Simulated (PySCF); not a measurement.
C6H14ClFSi

Input

```
{"job": {"kind": "nmr", "xc": "PBE0", "basis": "pcSseg-1"}, "charge": 0, "multiplicity": 1}
C      2.357357    -0.179266    -0.420871
C      0.938359    -0.734766    -0.414411
C     -0.052593     0.091212     0.420547
C      0.435200     0.213128     1.868807
Si    -0.276448     1.867546    -0.303312
C     -1.412779    -0.606490     0.427485
C     -2.069365    -0.840111    -0.920219
F     -2.288073     0.134239     1.190668
Cl    -1.325624    -2.214452     1.262782
H      2.804875    -0.225280     0.567822
H      2.975772    -0.767127    -1.096116
H      2.366622     0.853834    -0.762079
H      0.964314    -1.757911    -0.028806
H      0.586853    -0.778864    -1.447628
H      0.677159    -0.766101     2.280198
H     -0.337208     0.663325     2.489218
H      1.320786     0.839448     1.928235
H      0.793063     2.715615     0.221884
H     -1.572666     2.418007     0.077686
H     -0.172176     1.790012    -1.764211
H     -1.516029    -1.575682    -1.494221
H     -3.080758    -1.208839    -0.759592
H     -2.121391     0.095505    -1.472325
```

Run with:

```sh
OMP_NUM_THREADS=1 python probes_run.py task.json out
```

Geometry: GFN2-xTB.

Level of theory: PBE0/pcSseg-1, SCF density, gas phase, non-relativistic (PySCF).

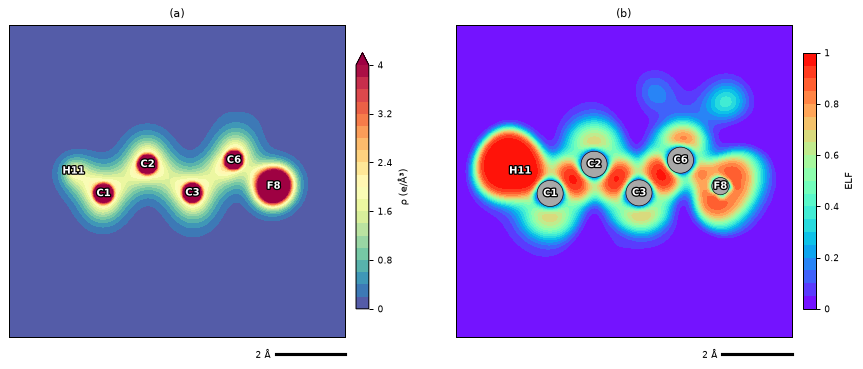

Figure 1. (a) electron density; (b) ELF on the plane of atoms C1, C2 and C3. Grey discs cover the atomic cores in the ELF map.

**Read the bonding off the picture.**

- The section cuts through C, F and H sites.
- C–F (1.38 Å): ρ is about 2.1 e/Å³ halfway, with its minimum of 1.7 e/Å³ about 0.5 Å from C; the ELF peaks at about 0.85 between the atoms, as expected for a shared but strongly polarised pair.
- C–C (1.52 Å): ρ at the midpoint is about 1.6 e/Å³; the ELF peaks at about 0.95 between the atoms; a shared electron pair.
- C–H (1.09 Å): ρ is about 2 e/Å³ halfway; the ELF climbs to about 1 towards the hydrogen, as it does in any bond to H; a covalent bond by its length.
- The ELF also peaks beside F8, away from the bonds: lone-pair regions.

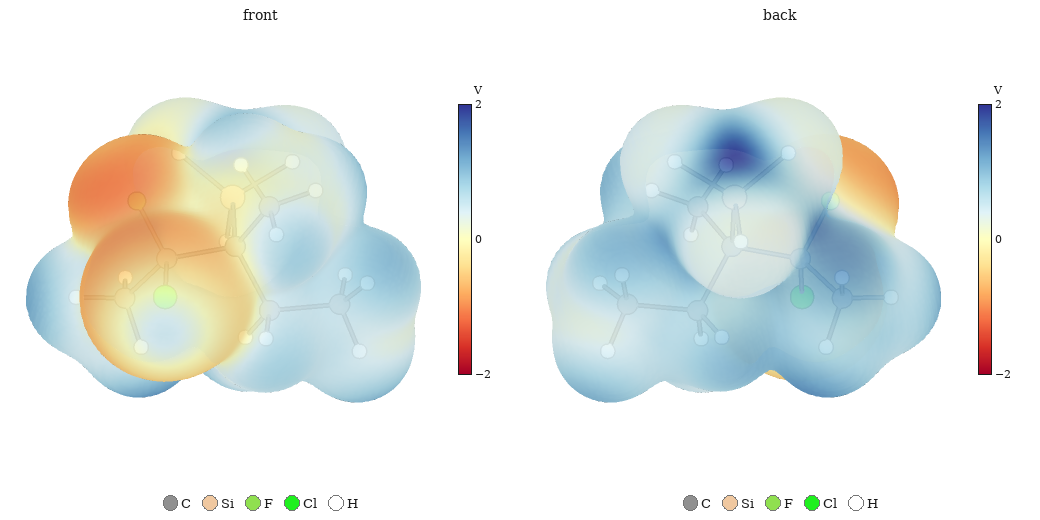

Figure 2. The electrostatic potential painted on the density surface at 0.004 e/bohr³, seen from the front and from behind; red is negative and blue positive.

**Which sites attract a positive test charge, and which a negative one?**

A positive charge is drawn to the negative regions and a negative charge to the positive ones. The most negative region (about −1.1 V, or −25 kcal/mol for a unit charge) lies over F8, the most positive (about +1.7 V, or +39 kcal/mol for a unit charge) over Si5. Cl9 shows a σ-hole: about +0.5 V, or +12 kcal/mol for a unit charge at the tip opposite its bond, against about −0.3 V, or −7 kcal/mol for a unit charge on its flanks.

Cost: the PBE0/pcSseg-1 NMR shielding run behind this (23 atoms in its input) took 2.1 min of wall time on one thread of Arm Neoverse N1, with a peak memory of 1 GiB. The host was shared, so the time is rough.
